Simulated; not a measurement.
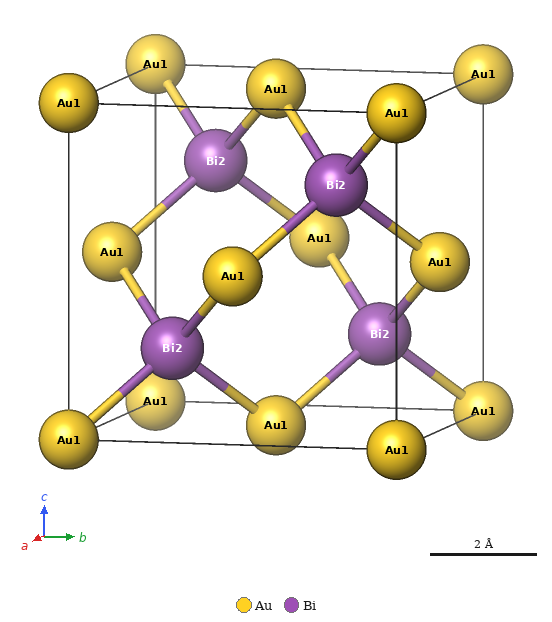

The input geometry (ball-and-stick view of the cell 4 times as large as that of the calculation, set on its symmetry axes, seen slightly off an axis; atoms are numbered from 1 in the order of the input). Near neighbours in the crystal (not all of them lie inside the picture): Au has 4 Bi at 2.79 Å; Bi has 4 Au at 2.79 Å.

## Single-point calculation, with input and output: BiAu

The run: single-point calculation of BiAu (2 atoms in the cell). Method and program: DFT PBE, spin-orbit coupling, plane waves, PAW.

The structure was built on a prototype by a generator; it need not be a known phase. It belongs to a series of runs on one base structure; here: states of the whole zone by energy, transport at constant relaxation time. Figures and captions count atoms from 1; the log counts them from 0 in places.

**The input**
```yaml
crystal:
  lattice:
    - [0.0, 3.2261418259, 3.2261418259]
    - [3.2261418259, 0.0, 3.2261418259]
    - [3.2261418259, 3.2261418259, 0.0]
  atoms:
    - { symbol: Au, position: [0.0, 0.0, 0.0] }
    - { symbol: Bi, position: [0.25, 0.25, 0.25] }
basis:
  ecutwfc: 420
  ecutrho_ratio: 4
kpoints:
  mp_grid: { grid: [8, 8, 8] }
hamiltonian:
  xc: pbe
scf:
  occupations: { method: gaussian, width: 0.05 }
output:
  forces: true
  stress: true
  eigenvalues: true
  populations: true
  states_by_energy: { minimum_broadening: 0.05 }
magnetization:
  noncollinear: true
  spin_orbit: true
```

Machine: 4 threads of AMD EPYC (Zen 3), 189 GiB of memory available, shared host.

Command:
```bash
dft run input.yaml --threads 4 --pin off --max-ram 9216MiB --backend cpu --events-out ev --progress --plain --runs-dir out
```

**The program's output**
```
Engine: dft, x86_64-unknown-linux-gnu
Pseudopotentials: kind: paw_fr
Pseudopotential: Au, paw_fr, valence charge 19, recommended cutoff 420 eV (normal), Au.paw#standard-fr
Pseudopotential: Bi, paw_fr, valence charge 15, recommended cutoff 420 eV (normal), Bi.paw#standard-fr
Functional definition: PBE
  parameter kappa = 0.804
  parameter beta = 0.06672455060314922
  exchange = pbe_x(kappa = kappa, mu = beta*pi^2/3)
  correlation = pbe_c(beta = beta)
non-collinear run that drives no moment, with spin-orbit: no starting moment large enough to seed its density (crystal.atoms[].spin), no starting occupations that ask for one, no magnetisation constraint and no magnetic field, so the semilocal B_xc is pinned to zero
Crystal: 2 atoms, lattice volume = 67.155 Å³
Basis set: ecut = 420 eV, 1363 PW (Γ), exchange–correlation on 64×64×64 points (8 copies of the dense FFT grid, shifted against one another)
Bands: 42, of which v1, the nominal top of the filled ones, is band 34 counted from 1 (33 counted from 0)
Symmetry: 24 space group operations + 24 with time reversal
Magnetic group: BNS 216.75 (UNI 1577), of the structure as read, at distance tolerance 4.1e-5 Å
k-points: 29 of 512 (time reversal used)
Projection manifold: j_resolved (fully-relativistic pseudo-atomic orbitals)
Non-local potential: Au, projectors of the file, l = 0: 3, l = 1: 4, l = 2: 4, l = 3: 2
Non-local potential: Bi, projectors of the file, l = 0: 2, l = 1: 4, l = 2: 4, l = 3: 4
PAW form: soft (Blöchl's): semilocal exchange-correlation on the pseudo side does not see the compensation charge
PAW one-centre angular grid: Au, 590 points (default); XC on 64 Gauss nodes
PAW one-centre angular grid: Bi, 590 points (default); XC on 96 Gauss nodes
Initial density: superposition of atomic densities (chi_scale 0.1, normalization cell, long waves kept (reshape's long-wave potential 0.00 eV rms))
Initial wavefunctions: pseudopotential atomic-orbital guess
Functional: x = pbe(κ = 0.804, μ = 0.2195149727645171), c = pbe(β = 0.06672455060314922)
SCF iter   1: F=—  HF=-25626.676271 eV  |F-HF|=—  |Δ(HF+E_count)|=         —  Δρ=9.20e-2  dr2=9.52e0  dr2_m=0.00e0 (ungated)  ethr=3.10e-3  |M|=0.00e0 ∫|m|=0.00e0 μB  |m|>n=0.0e0 m-floor=0.0e0 τ_xc=0.0e0  β_m=0.30  ⟨swp⟩=8.7  Hψ=6043  notcnv=0  defer=5
preconditioner: auto → none  [insulator: Δε(μ)=0.048 eV  Ē_g=7.773 eV  σ=0.050 eV  W_gap=0.50  n_scr=14 (ndim 8)  ℏωp=18.1 eV  f_vac=0.118  D(μ)=2.64/eV (n_scr^D=14)  ε∞_Penn≈6.4]
SCF iter   2: F=—  HF=-25624.832352 eV  |F-HF|=—  |Δ(HF+E_count)|=    1.84e0  Δρ=2.48e-2  dr2=5.03e-1  dr2_m=0.00e0 (ungated)  ethr=3.10e-3  |M|=0.00e0 ∫|m|=0.00e0 μB  |m|>n=0.0e0 m-floor=0.0e0 τ_xc=0.0e0  β_m=0.27  ⟨swp⟩=3.0  Hψ=2745  notcnv=0  defer=91
preconditioner: auto → Kerker (q_TF=auto, 2.436 Å⁻¹)  [metal: Δε(μ)=0.007 eV  Ē_g=15.720 eV  σ=0.050 eV  W_gap=0.08  n_scr=14 (ndim 8)  ℏωp=23.1 eV  f_vac=0.109  D(μ)=1.73/eV (n_scr^D=14)]
spin=Noncollinear: Kerker preconditioning applied to the charge; magnetization (m_x, m_y, m_z) channels mix plain (no charge-response kernel on spin).
SCF iter   3: F=—  HF=-25624.700801 eV  |F-HF|=—  |Δ(HF+E_count)|=   1.32e-1  Δρ=1.14e-2  dr2=5.68e-2  dr2_m=0.00e0 (ungated)  ethr=1.48e-3  |M|=0.00e0 ∫|m|=0.00e0 μB  |m|>n=0.0e0 m-floor=0.0e0 τ_xc=0.0e0  β_m=0.64  ⟨swp⟩=2.0  Hψ=1930  notcnv=0  defer=91
SCF iter   4: F=—  HF=-25624.698850 eV  |F-HF|=—  |Δ(HF+E_count)|=   1.95e-3  Δρ=5.84e-3  dr2=3.55e-2  dr2_m=0.00e0 (ungated)  ethr=1.67e-4  |M|=0.00e0 ∫|m|=0.00e0 μB  |m|>n=0.0e0 m-floor=0.0e0 τ_xc=0.0e0  β_m=0.81  ⟨swp⟩=2.1  Hψ=2277  notcnv=0  defer=91
SCF iter   5: F=—  HF=-25624.691989 eV  |F-HF|=—  |Δ(HF+E_count)|=   6.86e-3  Δρ=1.34e-3  dr2=2.09e-3  dr2_m=0.00e0 (ungated)  ethr=1.04e-4  |M|=0.00e0 ∫|m|=0.00e0 μB  |m|>n=0.0e0 m-floor=0.0e0 τ_xc=0.0e0  β_m=0.91  ⟨swp⟩=2.0  Hψ=1725  notcnv=0  defer=91
SCF iter   6: F=—  HF=-25624.692261 eV  |F-HF|=—  |Δ(HF+E_count)|=   2.72e-4  Δρ=4.79e-4  dr2=3.34e-4  dr2_m=0.00e0 (ungated)  ethr=6.15e-6  |M|=0.00e0 ∫|m|=0.00e0 μB  |m|>n=0.0e0 m-floor=0.0e0 τ_xc=0.0e0  β_m=0.95  ⟨swp⟩=2.0  Hψ=1600  notcnv=0  defer=91
SCF iter   7: F=—  HF=-25624.692352 eV  |F-HF|=—  |Δ(HF+E_count)|=   9.13e-5  Δρ=1.89e-4  dr2=5.65e-5  dr2_m=0.00e0 (ungated)  ethr=9.83e-7  |M|=0.00e0 ∫|m|=0.00e0 μB  |m|>n=0.0e0 m-floor=0.0e0 τ_xc=0.0e0  β_m=0.96  ⟨swp⟩=2.0  Hψ=1507  notcnv=0  defer=91
SCF iter   8: F=—  HF=-25624.692371 eV  |F-HF|=—  |Δ(HF+E_count)|=   1.82e-5  Δρ=1.05e-4  dr2=1.60e-5  dr2_m=0.00e0 (ungated)  ethr=1.66e-7  |M|=0.00e0 ∫|m|=0.00e0 μB  |m|>n=0.0e0 m-floor=0.0e0 τ_xc=0.0e0  β_m=0.97  ⟨swp⟩=2.0  Hψ=1430  notcnv=0  defer=91
SCF iter   9: F=—  HF=-25624.692369 eV  |F-HF|=—  |Δ(HF+E_count)|=   2.06e-6  Δρ=3.30e-5  dr2=1.59e-6  dr2_m=0.00e0 (ungated)  ethr=4.70e-8  |M|=0.00e0 ∫|m|=0.00e0 μB  |m|>n=0.0e0 m-floor=0.0e0 τ_xc=0.0e0  β_m=0.99  ⟨swp⟩=2.0  Hψ=1490  notcnv=0  defer=91
SCF iter  10: F=-25624.692368 eV  HF=-25624.692368 eV  |F-HF|=2.47e-8  |Δ(HF+E_count)|=   2.34e-7  Δρ=3.95e-6  dr2=2.01e-8  dr2_m=0.00e0 (ungated)  ethr=2.94e-10  |M|=0.00e0 ∫|m|=0.00e0 μB  |m|>n=0.0e0 m-floor=0.0e0 τ_xc=0.0e0  ⟨swp⟩=11.3  Hψ=6244  notcnv=0
SCF 1 converged in 10 iterations: F = -25624.692368 eV  dr2 = 2.01e-8
  greatest PAW one-centre occupation: 1.000 electrons in one spin orbital (limit 2), on the Au atom at site 0 (counted from 0), in its partial waves of l = 0
```

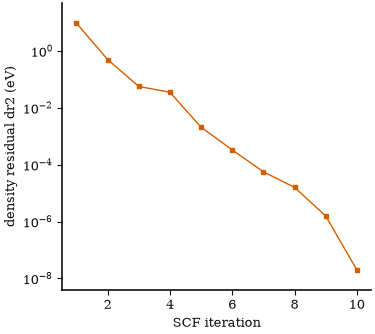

Convergence of the self-consistent field: density residual dr2 against the SCF iteration. The residual falls at every step.

```
NSCF: frozen V_eff on 8 k-points
SCF converged after 10 iterations
Magnetization: |M| = 0.0000 μB,  M = (+0.0000, +0.0000, +0.0000) μB
Absolute magnetization: 0.0000 μB (∫|m|)
  site 0: m = (+0.0000, +0.0000, +0.0000) μB, |m| = 0.0000 μB  (R = 1.15 Å)
  site 1: m = (+0.0000, +0.0000, +0.0000) μB, |m| = 0.0000 μB  (R = 1.15 Å)
Free energy (F): -25624.692368 eV
Harris-Foulkes:  -25624.692368 eV  (|F-HF|=2.47e-8)
Internal energy: -25624.689648 eV  (E = F + TS)
E sigma→0 (E₀):  -25624.691008 eV
Entropy (-TS):   -0.002721 eV (-1.360 meV/atom)
Fermi energy:    9.030298 eV
--- Per-component energies (eV) ---
  E_band       = -544.693576
  E_kinetic    = 908.376736
  E_local      = -4640.334289  (includes V_loc(G=0)·N_el)
  E_nonlocal   = 620.770885
  E_hartree    = 1814.779678
  E_xc         = -378.895991
  E_vxc        = -418.645609  (∫ρ·V_xc dr)
  E_paw        = -20441.321420  (= ΣΔE_a)
  E_vpaw       = -644.425972  (= ΣTr[D̂ρ^β])
  E_aug_tail   = 0.000926  (compensation charges beyond the density's cutoff)
  E_ewald      = -3508.066171
  E_smearing   = -0.002721  (= −TS)
  E_closure    = 0.000000  (closes the sum)
  Σ components = -25624.692368   (vs F -25624.692368, Δ=0.00e0)
--- Forces (eV/Å), atoms counted from 1 ---
  atom   1  Au    -0.00000000    -0.00000000     0.00000000
  atom   2  Bi    -0.00000000     0.00000000     0.00000000
  max |Σ_I F_I| component: 3.68e-16 eV/Å
--- Stress (GPa, compression-positive) ---
        0.474983       0.000000      -0.000000
        0.000000       0.474983      -0.000000
        0.000000      -0.000000       0.474983
  P = ⅓ Tr σ = 0.4750 GPa (4.750 kbar)
--- Band table (eV; the first three rows and the last of 29) ---
  k-point 0: bands = ["-96.1846", "-96.1846", "-59.9340", "-59.9340", "-43.4087", "-43.4087", "-43.4087", "-43.4087", "-15.0393", "-15.0393", "-15.0393", "-15.0393", "-12.0772", "-12.0772", "-12.0509", "-12.0509", "-12.0509", "-12.0509", "-2.2933", "-2.2933", "3.8277", "3.8277", "3.8277", "3.8277", "4.4382", "4.4382", "5.5007", "5.5007", "5.5007", "5.5007", "9.8171", "9.8171", "10.2595", "10.2595", "12.3552", "12.3552", "12.3552", "12.3552", "13.8495", "13.8495", "14.9845", "14.9845"]
  k-point 1: bands = ["-96.1846", "-96.1846", "-59.9340", "-59.9340", "-43.4088", "-43.4088", "-43.4087", "-43.4087", "-15.0398", "-15.0393", "-15.0393", "-15.0385", "-12.0765", "-12.0765", "-12.0513", "-12.0513", "-12.0513", "-12.0490", "-2.2032", "-2.2032", "3.8031", "3.8401", "3.8401", "3.8723", "4.4457", "4.4457", "5.4620", "5.4620", "5.4662", "5.5720", "9.0044", "9.0044", "10.3596", "10.3596", "11.8951", "11.8951", "11.9807", "12.0748", "14.4714", "14.4714", "14.7394", "14.7394"]
  k-point 2: bands = ["-96.1846", "-96.1846", "-59.9340", "-59.9340", "-43.4089", "-43.4089", "-43.4087", "-43.4087", "-15.0399", "-15.0394", "-15.0394", "-15.0380", "-12.0751", "-12.0751", "-12.0523", "-12.0523", "-12.0501", "-12.0468", "-1.9710", "-1.9710", "3.8077", "3.8925", "3.8925", "3.9069", "4.4905", "4.4905", "5.3620", "5.3620", "5.4964", "5.6519", "7.6249", "7.6249", "10.0214", "10.0214", "11.3723", "11.4838", "11.4838", "11.4888", "14.9910", "14.9910", "15.7458", "15.7486"]
  k-point 28: bands = ["-96.1846", "-96.1846", "-59.9340", "-59.9340", "-43.4091", "-43.4090", "-43.4090", "-43.4089", "-15.0403", "-15.0403", "-15.0389", "-15.0363", "-12.0729", "-12.0715", "-12.0524", "-12.0492", "-12.0485", "-12.0470", "-1.3667", "-1.3323", "3.9471", "4.0444", "4.1456", "4.3344", "4.4324", "4.6375", "5.1746", "5.4697", "5.6950", "5.7885", "6.1333", "6.2004", "7.3622", "7.8306", "8.1227", "8.3868", "13.8805", "14.9890", "15.0741", "15.1889", "15.3964", "15.6011"]
--- Löwdin populations: 2 sites ---
  site symbol       q [e]
     0     Au     18.6256
     1     Bi     15.1973
  spilling = 0.005207 (of n_electrons = 34.000000)
```

**File populations.tsv**
```
# site	symbol	l	j	q
# orbitals = lowdin
# n_electrons = 34.000000
# spilling = 0.005207
0	Au	0_5S	0.5	1.988324
0	Au	0_6S	0.5	0.982579
0	Au	1_5P	0.5	1.998009
0	Au	1_5P	1.5	3.994536
0	Au	2_5D	1.5	3.902762
0	Au	2_5D	2.5	5.759428
1	Bi	0_6S	0.5	1.914811
1	Bi	1_6P	0.5	1.390390
1	Bi	1_6P	1.5	1.894560
1	Bi	2_5D	1.5	3.999330
1	Bi	2_5D	2.5	5.998228
```

**Results in brief**

- outcome: converged
- space group (tolerance 0.01 Å): F-43m (216)
- electrons treated: 34
- free energy: −25624.6924 eV
- Fermi energy: 9.030 eV
- gap on the k-point mesh: none (metallic)
- net moment of the cell: 0.00 μB
- integrated absolute moment: 0.00 μB
- pressure: 0.47 GPa
- largest force (length of the vector): under 0.001 eV/Å
- wall time: 9.6 min (CPU time 32 min)
- peak memory: 1.3 GiB
